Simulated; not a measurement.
# Two runs on SnH₃ClO

System: SnH₃ClO, SMILES [OH][SnH2][Cl].
Method of run 1: RKS PBE0-D4/def2-TZVPP.

The geometry comes from this level: PBE0-D4/def2-TZVP. Text and figures count atoms from 1; the logs count them from 0 in places.

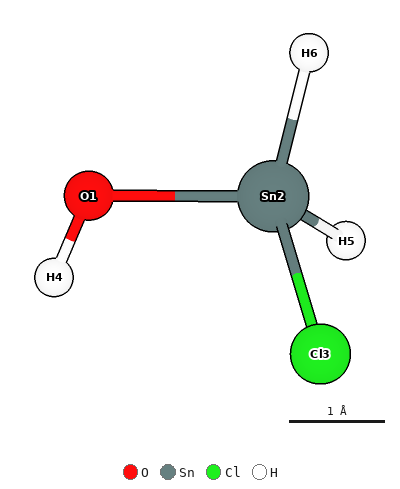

The structure as given in the input (ball-and-stick view, seen at a tilt; atoms are numbered from 1 in the order of the input). Sticks mark near contacts.

## Input file, run 1
```yaml
crystal:
  periodic: [false, false, false]
  atoms:
    - {symbol: O, position_ang: [-1.416317, -0.543195, -0.284978]}
    - {symbol: Sn, position_ang: [0.233179, 0.397551, 0.167348]}
    - {symbol: Cl, position_ang: [1.828001, -1.233585, 0.640790]}
    - {symbol: H, position_ang: [-1.308162, -1.198207, -0.978759]}
    - {symbol: H, position_ang: [0.825291, 1.259568, -1.174856]}
    - {symbol: H, position_ang: [-0.119993, 1.253866, 1.584353]}
basis:
  gaussian: {orbitals: def2-TZVPP}
hamiltonian: {xc: pbe0, dispersion: d4}
output: {orbitals: {seedname: orbitals}}
```

Hardware: 2 CPU threads, shared host.

## Output (run 1)
```
Functional definition: PBE0
  parameter a = 0.25
  parameter kappa = 0.804
  parameter beta = 0.06672455060314922
  exchange = (1 - a)*pbe_x(kappa = kappa, mu = beta*pi^2/3) + a*exact_x
  correlation = pbe_c(beta = beta)
1114 factors; their error is unknown
mean field evaluation 1: about -20440.9538 eV, gradient 5.8e1 eV
mean field evaluation 2: about -20417.6753 eV, gradient 1.2e2 eV
mean field evaluation 4: about -20446.3954 eV, gradient 6.0e0 eV
mean field evaluation 8: about -20446.5752 eV, gradient 2.7e-1 eV
mean field evaluation 16: about -20446.5753 eV, gradient 3.2e-5 eV
mean field -20446.57530621 eV, -751.3977833167 hartree, gradient 3.2e-5 eV, S^2 0.000000; 0 other end points of the search recorded, 0 dependent functions left out
reference -20446.57533836 eV, -751.3977844981 hartree; 25, 25 occupied and 140, 140 virtual orbitals, 1114 factors
Total energy: -20446.67379595 eV, -751.4014027480 hartree
```

The input of run 2 differs as follows (lines with − go, lines with + come):
```diff
-  gaussian: {orbitals: def2-TZVPP}
+  gaussian: {orbitals: "def2-QZVPP.json"}
```

How does run 2 compare with run 1?

The total energy of run 2 is 13.1 kcal/mol lower, which measures the change of settings and not a stability. The LUMO goes from −0.86 to −0.96 eV. The basis functions go from 165 to 299.

## Output (run 2)
```
Functional definition: PBE0
  parameter a = 0.25
  parameter kappa = 0.804
  parameter beta = 0.06672455060314922
  exchange = (1 - a)*pbe_x(kappa = kappa, mu = beta*pi^2/3) + a*exact_x
  correlation = pbe_c(beta = beta)
1199 factors; their error is unknown
mean field evaluation 1: about -20441.3734 eV, gradient 5.9e1 eV
mean field evaluation 2: about -20416.4922 eV, gradient 1.2e2 eV
mean field evaluation 4: about -20446.9891 eV, gradient 6.5e0 eV
mean field evaluation 8: about -20447.1448 eV, gradient 3.2e-1 eV
mean field evaluation 16: about -20447.1448 eV, gradient 4.1e-5 eV
mean field -20447.14481665 eV, -751.4187124392 hartree, gradient 4.1e-5 eV, S^2 0.000000; 0 other end points of the search recorded, 0 dependent functions left out
reference -20447.14485065 eV, -751.4187136887 hartree; 25, 25 occupied and 274, 274 virtual orbitals, 1199 factors
Total energy: -20447.24330824 eV, -751.4223319385 hartree
```

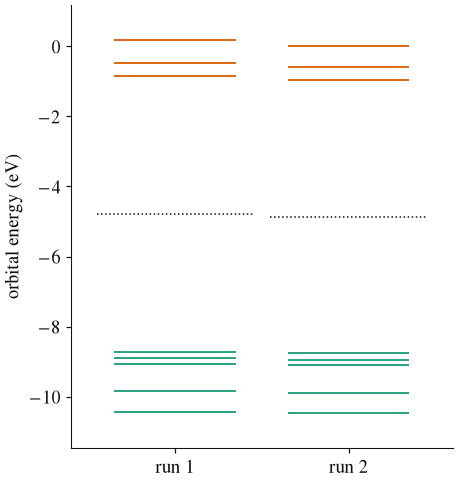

The five highest filled and three lowest empty orbital energies of the two runs; the dotted lines part filled from empty levels. The HOMO–LUMO gap is 7.87 eV in run 1 and 7.81 eV in run 2.

## The two runs side by side

| quantity | run 1 | run 2 |
| --- | --- | --- |
| outcome | converged | converged |
| total energy (hartree) | −751.401403 | −751.422332 |
| HOMO (eV) | −8.73 | −8.77 |
| LUMO (eV) | −0.86 | −0.96 |
| basis functions | 165 | 299 |
| wall time (shared host) | 1.9 s | 4.7 s |
